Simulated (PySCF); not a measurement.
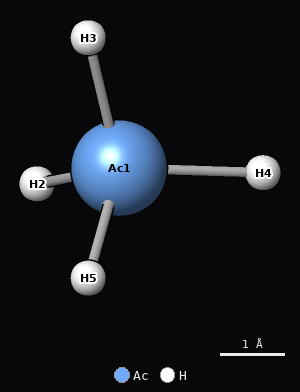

This is the input geometry for a relaxation of AcH₄ (charge −1). The picture is a ball-and-stick view, seen from a free direction.

The calculation used PySCF 2.14.0, RKS PBE0, Ac Stuttgart RSC 1997 with ECP60, H def2-SVP; non-relativistic Hamiltonian with scalar-relativistic core potentials; density fitting.

The input:
```
mol = gto.M(atom='''
Ac     0.00000     0.00000     0.00000
H      1.35680     1.35680     1.35680
H     -1.35680    -1.35680     1.35680
H      1.35680    -1.35680    -1.35680
H     -1.35680     1.35680    -1.35680''',
    basis={'Ac': 'Stuttgart RSC 1997', 'H': 'def2-SVP'},
    ecp={'Ac': 'Stuttgart RSC 1997'},
    charge=-1, spin=0)
mf = dft.RKS(mol, xc='PBE0')
mf.grids.atom_grid = (50, 194)  # f atoms: at least (60, 302), unpruned
mf = mf.density_fit()  # Ac AutoAux, H def2-universal-JKFIT
mf.conv_tol = 1e-08; mf.max_cycle = 55
mf.kernel(dm0)
# quasi-Newton relaxation in Cartesian coordinates to a largest gradient under 0.00045 Eh/bohr, steps kept in the point group
```

Run as
```bash
OMP_NUM_THREADS=2 python run.py
```

**Predict the outcome.**

The largest moves after the best rigid fit, 0.053 Å, are those of H2, H3, H4 and H5. Ac stays in place. Among the contacts that change: Ac1–H2 2.350 → 2.297 Å. Over 3 geometry steps the energy falls by 0.68 kcal/mol. Largest force component: 0.16 eV/Å at the start, 0.00032 eV/Å at the end.

Final geometry:

```xyz
5

Ac    0.0000    0.0000    0.0000
H     1.3265    1.3265    1.3265
H    -1.3265   -1.3265    1.3265
H     1.3265   -1.3265   -1.3265
H    -1.3265    1.3265   -1.3265
```

The end point in the same view:

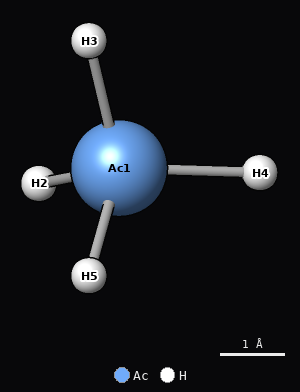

Limits of the set-up: the basis has no diffuse functions, which an anion needs.

Time and hardware: the PySCF run behind this (5 atoms in its input) took 29 s of wall time on 2 threads of Intel Xeon Platinum 8488C (Sapphire Rapids). The host was shared with other jobs.
